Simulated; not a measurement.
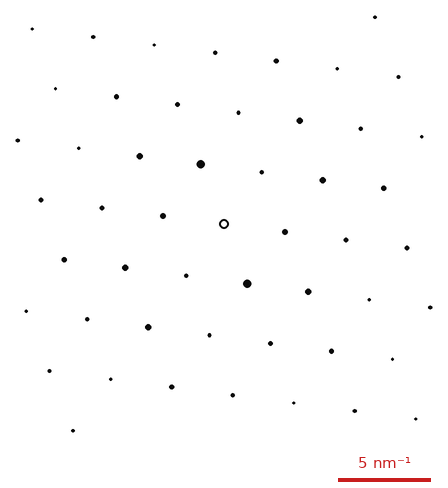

Kinematic zone-axis pattern, calculated for 100 keV electrons with B = 0.8 Å².

Question: What net do the spots form, and what spacings does it show?

Answer: The spots form a centred rectangular net whose two shortest vectors correspond to d = 2.97 Å and 2.86 Å, 61.3° apart.

Question: What is the point symmetry of the pattern, intensities included?

Answer: 2.

Question: Which crystal and zone produced it?

Answer: This cannot be fixed from one zone alone; the pattern is [101] of PaCl2, space group P-3m1 (No. 164), a = 3.432 Å, c = 10.355 Å (hexagonal axes). The net vectors are 0 1 0 and 1 0 -1. Structure: the geometry relaxed at fixed volume with DFT PBE, scalar-relativistic, plane waves, PAW; the starting structure was generated, so it need not be a known form of this composition.

The PBE fixed-volume relaxation behind this (3 atoms in its input) took 2.5 min of wall time on 2 threads (processor not recorded). The program was a development build.
